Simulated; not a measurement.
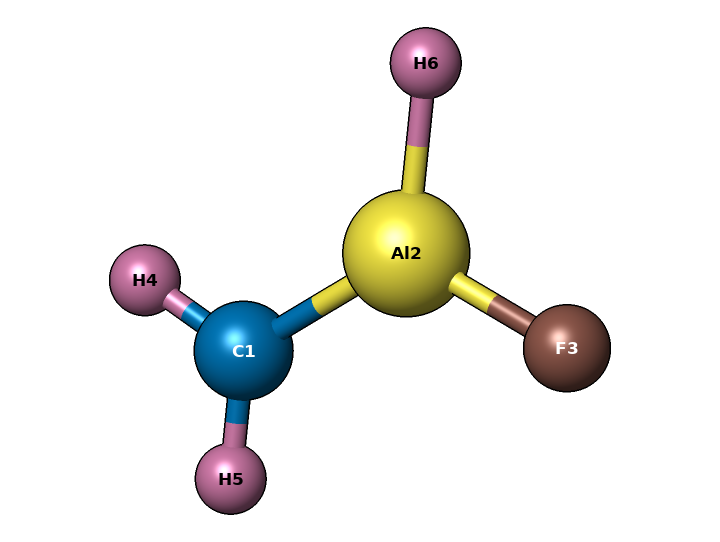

Numbered structure. Charge −1, singlet. The geometry was computed by an optimisation with PBE0-D4/def2-TZVPD. No frequency run is at hand to confirm it as a minimum.

> What is the geometry at Al2?

Al2 has 3 neighbours (C1 at 1.83, F3 at 1.70, H6 at 1.62 Å); the arrangement is trigonal planar.

> How are the neighbours of atom 1 arranged?

C1 has 3 neighbours (Al2 at 1.83, H4 at 1.09, H5 at 1.09 Å); the arrangement is trigonal planar.

Timing: the PBE0-D4/def2-TZVPD relaxation behind this (6 atoms in its input) took 20 s of wall time on 2 threads of Arm Neoverse V2. The host was shared, and the program was a development build.
